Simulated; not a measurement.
# SiNH4 (quartet): inputs that go wrong at distance Si1–H5 along a hydrogen transfer = 1.972 Å

1 input is run for SiNH4 (quartet) as typed; the log has to tell whether the result can be used and what must change.

Computed with an electronic-structure code, Gaussian basis. Level: the settings change from run to run.

**1. The system**

The geometry derives from fragments relaxed apart (PBE0/def2-TZVP) and kept rigid, so it is no stationary point. A hydrogen atom is moved between rigid fragments.

6 atoms, charge 0, spin multiplicity 4.

Atoms are counted from 1 here; the program's logs count them from 0.

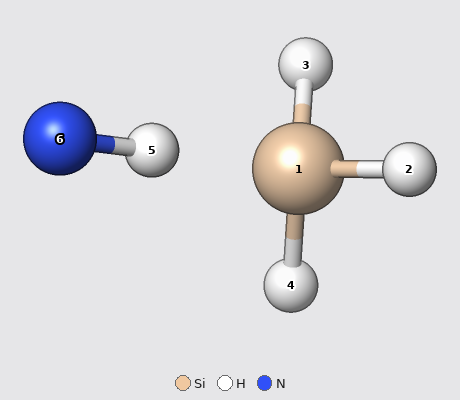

The geometry (silicon light orange, hydrogen white, nitrogen blue); atoms are numbered from 1 in the order of the file.

**2. Input 1**

The input, in.yaml:

```yaml
crystal:
  periodic: [false, false, false]
  atoms:
    - {symbol: Si, position_ang: [-0.984537, 0.000000, 0.000000]}
    - {symbol: H, position_ang: [-1.479409, 1.399708, 0.000000]}
    - {symbol: H, position_ang: [-1.479408, -0.699854, 1.212183]}
    - {symbol: H, position_ang: [-1.479409, -0.699854, -1.212183]}
    - {symbol: H, position_ang: [0.987463, 0.000000, 0.000000]}
    - {symbol: N, position_ang: [2.222463, 0.000000, 0.000000]}
basis:
  gaussian: {orbitals: def2-SVP}
magnetization: {spin_polarized: false, initial_magnetization: 3}
correlation: {method: ccsdtqp, electrons: outside_noble_gas}
output: {forces: true}
```

Command:

```bash
dft run in.yaml --threads 1 --pin off --events-out ev --progress --plain --max-ram 2393MiB
```

Standard output:

```text
Error: YAML parse error: error: line 13 column 23: unknown variant `ccsdtqp`, expected one of mp2, rpa, ccsd, ccsd_t, bccd, bccd_t, ccsdt, ccsdt_q, ccsdt_q_b, ccsdtq, fci, sc_nevpt2, fic_nevpt4_sd, fic_mrcisd_q, fic_mrcisd_q_relaxed
  --> <input>:13:23
   |
11 |   gaussian: {orbitals: def2-SVP}
12 | magnetization: {spin_polarized: false, initial_magnetization: 3}
13 | correlation: {method: ccsdtqp, electrons: outside_noble_gas}
   |                       ^ unknown variant `ccsdtqp`, expected one of mp2, rpa, ccsd, ccsd_t, bccd, bccd_t, ccsdt, ccsdt_q, ccsdt_q_b, ccsdtq, fci, sc_nevpt2, fic_nevpt4_sd, fic_mrcisd_q, fic_mrcisd_q_relaxed
14 | output: {forces: true}
   |
```

It took 0.03 s on 1 thread of INTEL XEON PLATINUM 8581C at 2.30GHz, shared host.

What is wrong: The run was refused. The method's name isn't one that the program knows. Fix: name one from the list in the message.

**3. How the runs ended**

```csv
input,level,ended,cause,time
1,'ccsdtqp'/def2-SVP,refused,the method's name isn't one that the program knows,0.03 s
```

1 refused.

Hardware used: one thread of Intel Xeon Platinum 8581C. The machine was shared with other jobs. The program was a development build.
